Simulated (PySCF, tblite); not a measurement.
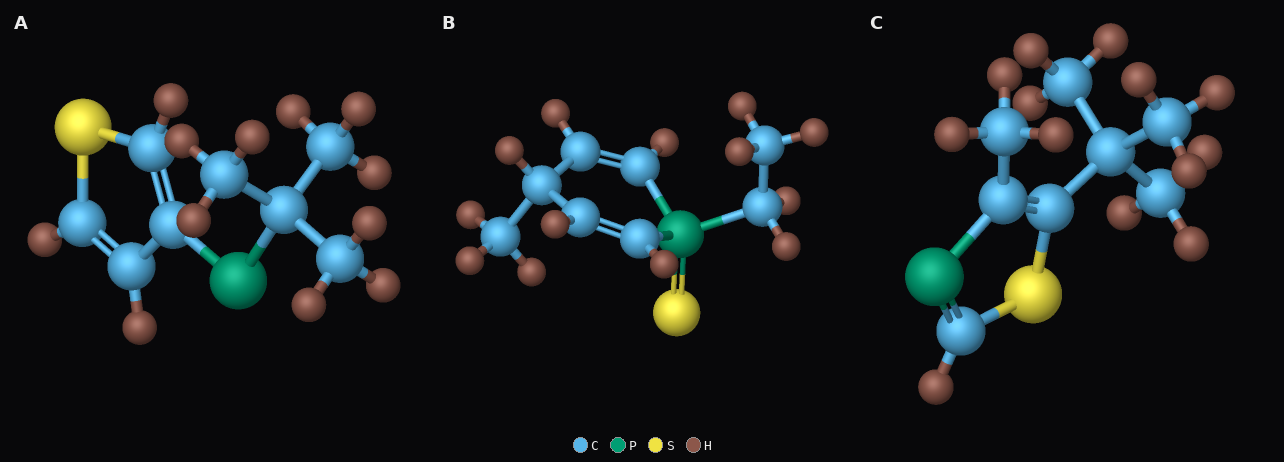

The picture comes from a calculation with PySCF and tblite.

```xyz
22
charge -1, multiplicity 1
C    -2.5412   -0.3110   -1.0367
C    -1.2994   -0.0248   -0.1871
C    -1.2919    1.4626    0.1625
C    -1.3783   -0.8787    1.0776
P     0.1788   -0.5108   -1.2926
C     1.6247   -0.1842   -0.3207
C     2.8783   -0.4777   -0.9552
C     3.9626   -0.2223   -0.2009
S     3.5353    0.4012    1.3556
C     1.8403    0.3020    0.9448
H    -3.4529   -0.0623   -0.4871
H    -2.5715   -1.3638   -1.3130
H    -2.5107    0.2755   -1.9536
H    -0.4079    1.7235    0.7367
H    -2.1805    1.7259    0.7448
H    -1.2842    2.0553   -0.7509
H    -2.2669   -0.6201    1.6618
H    -1.4315   -1.9323    0.8079
H    -0.4989   -0.7377    1.6988
H     2.9265   -0.8711   -1.9581
H     5.0030   -0.3531   -0.4383
H     1.1559    0.6233    1.7027
```

Which panel shows the molecule in this file?

Answer. A. The file holds C8H12PS(-), `CC(C)(C)[P-]c1ccsc1`.

Run time: one of the runs behind this, the PBE0/pcSseg-1 NMR shielding run (22 atoms in its input), took 3.6 min on one thread (processor not recorded).
